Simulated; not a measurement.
# AlH3BrF: molecular dynamics (part 1 of 5)

AlH3BrF, computed with RKS PBE-D4/def2-SVP.

It belongs to a series of runs on one base structure; here: dynamics from the highest image of the converged band. Figures and captions count atoms from 1; the log counts them from 0 in places.

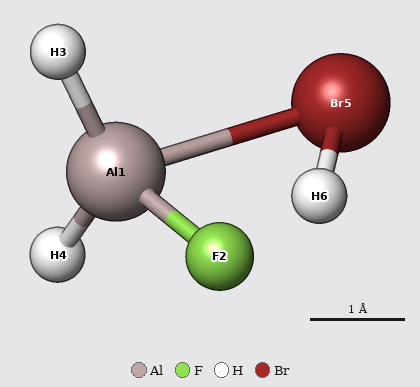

**Figure 1.** The starting structure (ball-and-stick view, seen at a tilt; atoms are numbered from 1 in the order of the input). Sticks mark near contacts.

**Input**
```yaml
crystal:
  periodic: [false, false, false]
  atoms:
    - { symbol: Al, position_ang: [0.00958, -0.116262, 0.015634] }
    - { symbol: F, position_ang: [0.012985, 0.11016, 1.780822] }
    - { symbol: H, position_ang: [1.428457, 0.142252, -0.649737] }
    - { symbol: H, position_ang: [-1.429502, 0.058254, -0.633495] }
    - { symbol: Br, position_ang: [0.08798, -2.605253, 0.953539] }
    - { symbol: H, position_ang: [0.056201, -1.34655, 1.852138] }
basis:
  gaussian: { orbitals: def2-SVP }
hamiltonian:
  xc: pbe
  dispersion: d4
md:
  timestep: 0.5
  n_steps: 200
  ensemble: nve
  temperature: 300.0
  initial_velocities: maxwell_boltzmann
  seed: 5408
```

Run on 1 thread of AMD EPYC (Zen 5), 24 GiB of memory available, shared host.

Launch command:
```bash
dft run input.yaml --threads 1 --pin off --max-ram 2048MiB --backend cpu --events-out ev --progress --plain --runs-dir out
```

**Log**
```
Engine: dft, x86_64-unknown-linux-gnu
Functional definition: PBE
  parameter kappa = 0.804
  parameter beta = 0.06672455060314922
  exchange = pbe_x(kappa = kappa, mu = beta*pi^2/3)
  correlation = pbe_c(beta = beta)
860 factors; their error is unknown
mean field evaluation 1: about -79378.7848 eV, gradient 3.4e1 eV
mean field evaluation 2: about -79370.4394 eV, gradient 8.1e1 eV
mean field evaluation 4: about -79380.9720 eV, gradient 1.4e0 eV
mean field evaluation 8: about -79380.9778 eV, gradient 2.4e-2 eV
mean field evaluation 16: about -79380.8999 eV, gradient 5.3e-5 eV
mean field -79380.89993924 eV, -2917.1942664605 hartree, gradient 5.3e-5 eV, S^2 0.000000; 0 other end points of the search recorded, 0 dependent functions left out
the calculation of the forces begins
reference -79380.89997591 eV, -2917.1942678083 hartree; 30, 30 occupied and 49, 49 virtual orbitals, 860 factors
md step     0: t =     0.00 fs  T =   300.0 K  F+E_penalty+E_count = -79380.99941346 eV  E_kin = 0.155112 eV  conserved = -79380.84430146 eV  (24 SCF iters)
these checks for a lower state are left out or cut short: starts, cluster_reference, orbital_swaps, neighbouring_geometries, increment
860 factors; their error is unknown
mean field -79380.89816573 eV, -2917.1942012854 hartree, gradient 1.5e-5 eV, S^2 0.000000; 0 other end points of the search recorded, 0 dependent functions left out
the calculation of the forces begins
reference -79380.89820240 eV, -2917.1942026327 hartree; 30, 30 occupied and 49, 49 virtual orbitals, 860 factors
md step     1: t =     0.50 fs  T =   296.6 K  F+E_penalty+E_count = -79380.99763266 eV  E_kin = 0.153344 eV  conserved = -79380.84428852 eV  (28 SCF iters)
[... from here on the SCF iterations and repeated set-up lines of each step are left out, up to the last step ...]
md step     2: t =     1.00 fs  T =   286.1 K  F+E_penalty+E_count = -79380.99218917 eV  E_kin = 0.147941 eV  conserved = -79380.84424828 eV  (28 SCF iters)
md step     3: t =     1.50 fs  T =   269.9 K  F+E_penalty+E_count = -79380.98372230 eV  E_kin = 0.139536 eV  conserved = -79380.84418583 eV  (28 SCF iters)
md step     4: t =     2.00 fs  T =   249.7 K  F+E_penalty+E_count = -79380.97322624 eV  E_kin = 0.129118 eV  conserved = -79380.84410832 eV  (28 SCF iters)
md step     5: t =     2.50 fs  T =   228.0 K  F+E_penalty+E_count = -79380.96192870 eV  E_kin = 0.117902 eV  conserved = -79380.84402673 eV  (28 SCF iters)
md step     6: t =     3.00 fs  T =   207.3 K  F+E_penalty+E_count = -79380.95112409 eV  E_kin = 0.107172 eV  conserved = -79380.84395204 eV  (28 SCF iters)
md step     7: t =     3.50 fs  T =   189.7 K  F+E_penalty+E_count = -79380.94199207 eV  E_kin = 0.098096 eV  conserved = -79380.84389562 eV  (29 SCF iters)
md step     8: t =     4.00 fs  T =   177.1 K  F+E_penalty+E_count = -79380.93542392 eV  E_kin = 0.091558 eV  conserved = -79380.84386561 eV  (28 SCF iters)
md step     9: t =     4.50 fs  T =   170.3 K  F+E_penalty+E_count = -79380.93189522 eV  E_kin = 0.088030 eV  conserved = -79380.84386556 eV  (28 SCF iters)
md step    10: t =     5.00 fs  T =   169.3 K  F+E_penalty+E_count = -79380.93140960 eV  E_kin = 0.087516 eV  conserved = -79380.84389390 eV  (28 SCF iters)
md step    11: t =     5.50 fs  T =   173.3 K  F+E_penalty+E_count = -79380.93352332 eV  E_kin = 0.089579 eV  conserved = -79380.84394409 eV  (28 SCF iters)
md step    12: t =     6.00 fs  T =   180.7 K  F+E_penalty+E_count = -79380.93744369 eV  E_kin = 0.093437 eV  conserved = -79380.84400681 eV  (28 SCF iters)
md step    13: t =     6.50 fs  T =   189.7 K  F+E_penalty+E_count = -79380.94217436 eV  E_kin = 0.098103 eV  conserved = -79380.84407182 eV  (28 SCF iters)
md step    14: t =     7.00 fs  T =   198.3 K  F+E_penalty+E_count = -79380.94667606 eV  E_kin = 0.102546 eV  conserved = -79380.84412963 eV  (28 SCF iters)
md step    15: t =     7.50 fs  T =   204.7 K  F+E_penalty+E_count = -79380.95001424 eV  E_kin = 0.105840 eV  conserved = -79380.84417388 eV  (28 SCF iters)
md step    16: t =     8.00 fs  T =   207.5 K  F+E_penalty+E_count = -79380.95146952 eV  E_kin = 0.107270 eV  conserved = -79380.84419996 eV  (27 SCF iters)
md step    17: t =     8.50 fs  T =   205.8 K  F+E_penalty+E_count = -79380.95060919 eV  E_kin = 0.106403 eV  conserved = -79380.84420632 eV  (25 SCF iters)
md step    18: t =     9.00 fs  T =   199.4 K  F+E_penalty+E_count = -79380.94731541 eV  E_kin = 0.103122 eV  conserved = -79380.84419355 eV  (28 SCF iters)
md step    19: t =     9.50 fs  T =   188.8 K  F+E_penalty+E_count = -79380.94177908 eV  E_kin = 0.097615 eV  conserved = -79380.84416377 eV  (28 SCF iters)
md step    20: t =    10.00 fs  T =   174.7 K  F+E_penalty+E_count = -79380.93446618 eV  E_kin = 0.090346 eV  conserved = -79380.84412067 eV  (29 SCF iters)
md step    21: t =    10.50 fs  T =   158.6 K  F+E_penalty+E_count = -79380.92606024 eV  E_kin = 0.081991 eV  conserved = -79380.84406879 eV  (28 SCF iters)
md step    22: t =    11.00 fs  T =   141.9 K  F+E_penalty+E_count = -79380.91738658 eV  E_kin = 0.073372 eV  conserved = -79380.84401422 eV  (28 SCF iters)
md step    23: t =    11.50 fs  T =   126.4 K  F+E_penalty+E_count = -79380.90931803 eV  E_kin = 0.065355 eV  conserved = -79380.84396277 eV  (29 SCF iters)
md step    24: t =    12.00 fs  T =   113.6 K  F+E_penalty+E_count = -79380.90267397 eV  E_kin = 0.058753 eV  conserved = -79380.84392126 eV  (28 SCF iters)
md step    25: t =    12.50 fs  T =   104.9 K  F+E_penalty+E_count = -79380.89811589 eV  E_kin = 0.054221 eV  conserved = -79380.84389480 eV  (28 SCF iters)
md step    26: t =    13.00 fs  T =   100.9 K  F+E_penalty+E_count = -79380.89606072 eV  E_kin = 0.052173 eV  conserved = -79380.84388796 eV  (28 SCF iters)
md step    27: t =    13.50 fs  T =   102.0 K  F+E_penalty+E_count = -79380.89661839 eV  E_kin = 0.052717 eV  conserved = -79380.84390141 eV  (28 SCF iters)
md step    28: t =    14.00 fs  T =   107.6 K  F+E_penalty+E_count = -79380.89957477 eV  E_kin = 0.055641 eV  conserved = -79380.84393393 eV  (28 SCF iters)
md step    29: t =    14.50 fs  T =   116.9 K  F+E_penalty+E_count = -79380.90441640 eV  E_kin = 0.060435 eV  conserved = -79380.84398111 eV  (28 SCF iters)
md step    30: t =    15.00 fs  T =   128.4 K  F+E_penalty+E_count = -79380.91039952 eV  E_kin = 0.066363 eV  conserved = -79380.84403656 eV  (28 SCF iters)
md step    31: t =    15.50 fs  T =   140.3 K  F+E_penalty+E_count = -79380.91664979 eV  E_kin = 0.072557 eV  conserved = -79380.84409278 eV  (28 SCF iters)
md step    32: t =    16.00 fs  T =   151.1 K  F+E_penalty+E_count = -79380.92227919 eV  E_kin = 0.078136 eV  conserved = -79380.84414292 eV  (28 SCF iters)
md step    33: t =    16.50 fs  T =   159.2 K  F+E_penalty+E_count = -79380.92650136 eV  E_kin = 0.082321 eV  conserved = -79380.84418047 eV  (28 SCF iters)
md step    34: t =    17.00 fs  T =   163.5 K  F+E_penalty+E_count = -79380.92873522 eV  E_kin = 0.084535 eV  conserved = -79380.84419995 eV  (28 SCF iters)
md step    35: t =    17.50 fs  T =   163.4 K  F+E_penalty+E_count = -79380.92868577 eV  E_kin = 0.084487 eV  conserved = -79380.84419859 eV  (25 SCF iters)
md step    36: t =    18.00 fs  T =   159.0 K  F+E_penalty+E_count = -79380.92639006 eV  E_kin = 0.082215 eV  conserved = -79380.84417554 eV  (28 SCF iters)
md step    37: t =    18.50 fs  T =   151.0 K  F+E_penalty+E_count = -79380.92222644 eV  E_kin = 0.078093 eV  conserved = -79380.84413372 eV  (28 SCF iters)
md step    38: t =    19.00 fs  T =   140.8 K  F+E_penalty+E_count = -79380.91687436 eV  E_kin = 0.072797 eV  conserved = -79380.84407770 eV  (28 SCF iters)
md step    39: t =    19.50 fs  T =   130.0 K  F+E_penalty+E_count = -79380.91123135 eV  E_kin = 0.067216 eV  conserved = -79380.84401569 eV  (28 SCF iters)
md step    40: t =    20.00 fs  T =   120.5 K  F+E_penalty+E_count = -79380.90628417 eV  E_kin = 0.062327 eV  conserved = -79380.84395751 eV  (28 SCF iters)
md step    41: t =    20.50 fs  T =   114.2 K  F+E_penalty+E_count = -79380.90295430 eV  E_kin = 0.059041 eV  conserved = -79380.84391312 eV  (28 SCF iters)
md step    42: t =    21.00 fs  T =   112.3 K  F+E_penalty+E_count = -79380.90194184 eV  E_kin = 0.058051 eV  conserved = -79380.84389065 eV  (28 SCF iters)
md step    43: t =    21.50 fs  T =   115.5 K  F+E_penalty+E_count = -79380.90359977 eV  E_kin = 0.059705 eV  conserved = -79380.84389480 eV  (28 SCF iters)
md step    44: t =    22.00 fs  T =   123.7 K  F+E_penalty+E_count = -79380.90786507 eV  E_kin = 0.063941 eV  conserved = -79380.84392440 eV  (28 SCF iters)
md step    45: t =    22.50 fs  T =   136.0 K  F+E_penalty+E_count = -79380.91426790 eV  E_kin = 0.070293 eV  conserved = -79380.84397466 eV  (28 SCF iters)
md step    46: t =    23.00 fs  T =   150.8 K  F+E_penalty+E_count = -79380.92200980 eV  E_kin = 0.077973 eV  conserved = -79380.84403706 eV  (28 SCF iters)
md step    47: t =    23.50 fs  T =   166.3 K  F+E_penalty+E_count = -79380.93009683 eV  E_kin = 0.085995 eV  conserved = -79380.84410185 eV  (28 SCF iters)
md step    48: t =    24.00 fs  T =   180.5 K  F+E_penalty+E_count = -79380.93749409 eV  E_kin = 0.093335 eV  conserved = -79380.84415909 eV  (28 SCF iters)
md step    49: t =    24.50 fs  T =   191.6 K  F+E_penalty+E_count = -79380.94327588 eV  E_kin = 0.099073 eV  conserved = -79380.84420252 eV  (28 SCF iters)
md step    50: t =    25.00 fs  T =   198.3 K  F+E_penalty+E_count = -79380.94673923 eV  E_kin = 0.102512 eV  conserved = -79380.84422673 eV  (28 SCF iters)
md step    51: t =    25.50 fs  T =   199.7 K  F+E_penalty+E_count = -79380.94748202 eV  E_kin = 0.103252 eV  conserved = -79380.84423018 eV  (27 SCF iters)
md step    52: t =    26.00 fs  T =   195.8 K  F+E_penalty+E_count = -79380.94543331 eV  E_kin = 0.101220 eV  conserved = -79380.84421348 eV  (27 SCF iters)
md step    53: t =    26.50 fs  T =   187.0 K  F+E_penalty+E_count = -79380.94084761 eV  E_kin = 0.096669 eV  conserved = -79380.84417893 eV  (25 SCF iters)
md step    54: t =    27.00 fs  T =   174.3 K  F+E_penalty+E_count = -79380.93426860 eV  E_kin = 0.090138 eV  conserved = -79380.84413036 eV  (28 SCF iters)
md step    55: t =    27.50 fs  T =   159.4 K  F+E_penalty+E_count = -79380.92646807 eV  E_kin = 0.082395 eV  conserved = -79380.84407263 eV  (28 SCF iters)
md step    56: t =    28.00 fs  T =   143.8 K  F+E_penalty+E_count = -79380.91836539 eV  E_kin = 0.074353 eV  conserved = -79380.84401238 eV  (28 SCF iters)
md step    57: t =    28.50 fs  T =   129.5 K  F+E_penalty+E_count = -79380.91092716 eV  E_kin = 0.066971 eV  conserved = -79380.84395571 eV  (28 SCF iters)
md step    58: t =    29.00 fs  T =   118.3 K  F+E_penalty+E_count = -79380.90506006 eV  E_kin = 0.061150 eV  conserved = -79380.84391016 eV  (28 SCF iters)
md step    59: t =    29.50 fs  T =   111.4 K  F+E_penalty+E_count = -79380.90149732 eV  E_kin = 0.057616 eV  conserved = -79380.84388142 eV  (28 SCF iters)
md step    60: t =    30.00 fs  T =   109.9 K  F+E_penalty+E_count = -79380.90070161 eV  E_kin = 0.056827 eV  conserved = -79380.84387426 eV  (28 SCF iters)
md step    61: t =    30.50 fs  T =   113.9 K  F+E_penalty+E_count = -79380.90279261 eV  E_kin = 0.058903 eV  conserved = -79380.84388978 eV  (28 SCF iters)
md step    62: t =    31.00 fs  T =   123.0 K  F+E_penalty+E_count = -79380.90752237 eV  E_kin = 0.063594 eV  conserved = -79380.84392795 eV  (28 SCF iters)
md step    63: t =    31.50 fs  T =   136.0 K  F+E_penalty+E_count = -79380.91429391 eV  E_kin = 0.070310 eV  conserved = -79380.84398343 eV  (28 SCF iters)
md step    64: t =    32.00 fs  T =   151.2 K  F+E_penalty+E_count = -79380.92223665 eV  E_kin = 0.078187 eV  conserved = -79380.84404927 eV  (28 SCF iters)
md step    65: t =    32.50 fs  T =   166.7 K  F+E_penalty+E_count = -79380.93031751 eV  E_kin = 0.086201 eV  conserved = -79380.84411684 eV  (28 SCF iters)
md step    66: t =    33.00 fs  T =   180.4 K  F+E_penalty+E_count = -79380.93747632 eV  E_kin = 0.093299 eV  conserved = -79380.84417711 eV  (27 SCF iters)
md step    67: t =    33.50 fs  T =   190.6 K  F+E_penalty+E_count = -79380.94276619 eV  E_kin = 0.098543 eV  conserved = -79380.84422270 eV  (27 SCF iters)
md step    68: t =    34.00 fs  T =   195.8 K  F+E_penalty+E_count = -79380.94547763 eV  E_kin = 0.101231 eV  conserved = -79380.84424706 eV  (27 SCF iters)
md step    69: t =    34.50 fs  T =   195.3 K  F+E_penalty+E_count = -79380.94523778 eV  E_kin = 0.100991 eV  conserved = -79380.84424664 eV  (28 SCF iters)
md step    70: t =    35.00 fs  T =   189.2 K  F+E_penalty+E_count = -79380.94206815 eV  E_kin = 0.097848 eV  conserved = -79380.84422048 eV  (28 SCF iters)
md step    71: t =    35.50 fs  T =   178.4 K  F+E_penalty+E_count = -79380.93639660 eV  E_kin = 0.092226 eV  conserved = -79380.84417101 eV  (24 SCF iters)
md step    72: t =    36.00 fs  T =   164.2 K  F+E_penalty+E_count = -79380.92901741 eV  E_kin = 0.084913 eV  conserved = -79380.84410444 eV  (28 SCF iters)
md step    73: t =    36.50 fs  T =   148.9 K  F+E_penalty+E_count = -79380.92099673 eV  E_kin = 0.076968 eV  conserved = -79380.84402894 eV  (28 SCF iters)
md step    74: t =    37.00 fs  T =   134.6 K  F+E_penalty+E_count = -79380.91353489 eV  E_kin = 0.069579 eV  conserved = -79380.84395556 eV  (28 SCF iters)
md step    75: t =    37.50 fs  T =   123.6 K  F+E_penalty+E_count = -79380.90779498 eV  E_kin = 0.063899 eV  conserved = -79380.84389550 eV  (28 SCF iters)
md step    76: t =    38.00 fs  T =   117.7 K  F+E_penalty+E_count = -79380.90472694 eV  E_kin = 0.060869 eV  conserved = -79380.84385838 eV  (28 SCF iters)
md step    77: t =    38.50 fs  T =   118.1 K  F+E_penalty+E_count = -79380.90491742 eV  E_kin = 0.061067 eV  conserved = -79380.84385002 eV  (28 SCF iters)
md step    78: t =    39.00 fs  T =   125.0 K  F+E_penalty+E_count = -79380.90849709 eV  E_kin = 0.064625 eV  conserved = -79380.84387163 eV  (28 SCF iters)
md step    79: t =    39.50 fs  T =   137.7 K  F+E_penalty+E_count = -79380.91512412 eV  E_kin = 0.071205 eV  conserved = -79380.84391885 eV  (28 SCF iters)
md step    80: t =    40.00 fs  T =   154.9 K  F+E_penalty+E_count = -79380.92404950 eV  E_kin = 0.080066 eV  conserved = -79380.84398357 eV  (28 SCF iters)
md step    81: t =    40.50 fs  T =   174.4 K  F+E_penalty+E_count = -79380.93424530 eV  E_kin = 0.090190 eV  conserved = -79380.84405493 eV  (28 SCF iters)
md step    82: t =    41.00 fs  T =   194.3 K  F+E_penalty+E_count = -79380.94457004 eV  E_kin = 0.100448 eV  conserved = -79380.84412254 eV  (28 SCF iters)
md step    83: t =    41.50 fs  T =   212.3 K  F+E_penalty+E_count = -79380.95393426 eV  E_kin = 0.109757 eV  conserved = -79380.84417738 eV  (28 SCF iters)
md step    84: t =    42.00 fs  T =   226.7 K  F+E_penalty+E_count = -79380.96144223 eV  E_kin = 0.117228 eV  conserved = -79380.84421397 eV  (28 SCF iters)
md step    85: t =    42.50 fs  T =   236.5 K  F+E_penalty+E_count = -79380.96648884 eV  E_kin = 0.122260 eV  conserved = -79380.84422891 eV  (28 SCF iters)
md step    86: t =    43.00 fs  T =   241.0 K  F+E_penalty+E_count = -79380.96881268 eV  E_kin = 0.124591 eV  conserved = -79380.84422193 eV  (27 SCF iters)
md step    87: t =    43.50 fs  T =   240.4 K  F+E_penalty+E_count = -79380.96850400 eV  E_kin = 0.124309 eV  conserved = -79380.84419467 eV  (28 SCF iters)
md step    88: t =    44.00 fs  T =   235.6 K  F+E_penalty+E_count = -79380.96597866 eV  E_kin = 0.121828 eV  conserved = -79380.84415085 eV  (28 SCF iters)
md step    89: t =    44.50 fs  T =   227.9 K  F+E_penalty+E_count = -79380.96192250 eV  E_kin = 0.117827 eV  conserved = -79380.84409518 eV  (25 SCF iters)
md step    90: t =    45.00 fs  T =   218.9 K  F+E_penalty+E_count = -79380.95721467 eV  E_kin = 0.113181 eV  conserved = -79380.84403388 eV  (28 SCF iters)
md step    91: t =    45.50 fs  T =   210.5 K  F+E_penalty+E_count = -79380.95283104 eV  E_kin = 0.108858 eV  conserved = -79380.84397312 eV  (28 SCF iters)
md step    92: t =    46.00 fs  T =   204.7 K  F+E_penalty+E_count = -79380.94973764 eV  E_kin = 0.105818 eV  conserved = -79380.84392013 eV  (28 SCF iters)
md step    93: t =    46.50 fs  T =   202.9 K  F+E_penalty+E_count = -79380.94877769 eV  E_kin = 0.104896 eV  conserved = -79380.84388129 eV  (28 SCF iters)
md step    94: t =    47.00 fs  T =   206.4 K  F+E_penalty+E_count = -79380.95056804 eV  E_kin = 0.106706 eV  conserved = -79380.84386183 eV  (28 SCF iters)
md step    95: t =    47.50 fs  T =   215.8 K  F+E_penalty+E_count = -79380.95541732 eV  E_kin = 0.111553 eV  conserved = -79380.84386470 eV  (28 SCF iters)
md step    96: t =    48.00 fs  T =   230.9 K  F+E_penalty+E_count = -79380.96327995 eV  E_kin = 0.119390 eV  conserved = -79380.84389003 eV  (28 SCF iters)
md step    97: t =    48.50 fs  T =   251.1 K  F+E_penalty+E_count = -79380.97375418 eV  E_kin = 0.129819 eV  conserved = -79380.84393506 eV  (28 SCF iters)
md step    98: t =    49.00 fs  T =   274.9 K  F+E_penalty+E_count = -79380.98612536 eV  E_kin = 0.142130 eV  conserved = -79380.84399487 eV  (28 SCF iters)
md step    99: t =    49.50 fs  T =   300.5 K  F+E_penalty+E_count = -79380.99944685 eV  E_kin = 0.155384 eV  conserved = -79380.84406295 eV  (28 SCF iters)
md step   100: t =    50.00 fs  T =   325.9 K  F+E_penalty+E_count = -79381.01264583 eV  E_kin = 0.168515 eV  conserved = -79380.84413132 eV  (28 SCF iters)
md step   101: t =    50.50 fs  T =   349.0 K  F+E_penalty+E_count = -79381.02464241 eV  E_kin = 0.180450 eV  conserved = -79380.84419290 eV  (28 SCF iters)
md step   102: t =    51.00 fs  T =   367.9 K  F+E_penalty+E_count = -79381.03446522 eV  E_kin = 0.190223 eV  conserved = -79380.84424236 eV  (28 SCF iters)
md step   103: t =    51.50 fs  T =   381.2 K  F+E_penalty+E_count = -79381.04135200 eV  E_kin = 0.197078 eV  conserved = -79380.84427387 eV  (27 SCF iters)
md step   104: t =    52.00 fs  T =   387.9 K  F+E_penalty+E_count = -79381.04483609 eV  E_kin = 0.200553 eV  conserved = -79380.84428356 eV  (27 SCF iters)
md step   105: t =    52.50 fs  T =   387.9 K  F+E_penalty+E_count = -79381.04480607 eV  E_kin = 0.200537 eV  conserved = -79380.84426939 eV  (27 SCF iters)
md step   106: t =    53.00 fs  T =   381.6 K  F+E_penalty+E_count = -79381.04153690 eV  E_kin = 0.197305 eV  conserved = -79380.84423161 eV  (27 SCF iters)
md step   107: t =    53.50 fs  T =   370.4 K  F+E_penalty+E_count = -79381.03568484 eV  E_kin = 0.191512 eV  conserved = -79380.84417256 eV  (27 SCF iters)
md step   108: t =    54.00 fs  T =   356.2 K  F+E_penalty+E_count = -79381.02824230 eV  E_kin = 0.184145 eV  conserved = -79380.84409751 eV  (26 SCF iters)
md step   109: t =    54.50 fs  T =   341.2 K  F+E_penalty+E_count = -79381.02044694 eV  E_kin = 0.176432 eV  conserved = -79380.84401523 eV  (28 SCF iters)
md step   110: t =    55.00 fs  T =   328.2 K  F+E_penalty+E_count = -79381.01364295 eV  E_kin = 0.169706 eV  conserved = -79380.84393646 eV  (28 SCF iters)
md step   111: t =    55.50 fs  T =   319.6 K  F+E_penalty+E_count = -79381.00910523 eV  E_kin = 0.165232 eV  conserved = -79380.84387369 eV  (28 SCF iters)
md step   112: t =    56.00 fs  T =   317.2 K  F+E_penalty+E_count = -79381.00784101 eV  E_kin = 0.164002 eV  conserved = -79380.84383912 eV  (28 SCF iters)
md step   113: t =    56.50 fs  T =   322.1 K  F+E_penalty+E_count = -79381.01040057 eV  E_kin = 0.166559 eV  conserved = -79380.84384165 eV  (28 SCF iters)
md step   114: t =    57.00 fs  T =   334.3 K  F+E_penalty+E_count = -79381.01674024 eV  E_kin = 0.172856 eV  conserved = -79380.84388404 eV  (28 SCF iters)
md step   115: t =    57.50 fs  T =   352.4 K  F+E_penalty+E_count = -79381.02618304 eV  E_kin = 0.182222 eV  conserved = -79380.84396115 eV  (28 SCF iters)
md step   116: t =    58.00 fs  T =   374.1 K  F+E_penalty+E_count = -79381.03750497 eV  E_kin = 0.193445 eV  conserved = -79380.84405960 eV  (29 SCF iters)
```

The PBE-D4/def2-SVP dynamics run behind this (6 atoms in its input) took 2.3 min (wall time) on one thread of AMD EPYC 9B45 (Zen 5). The machine was shared, so the time is rough. The program was a development build.
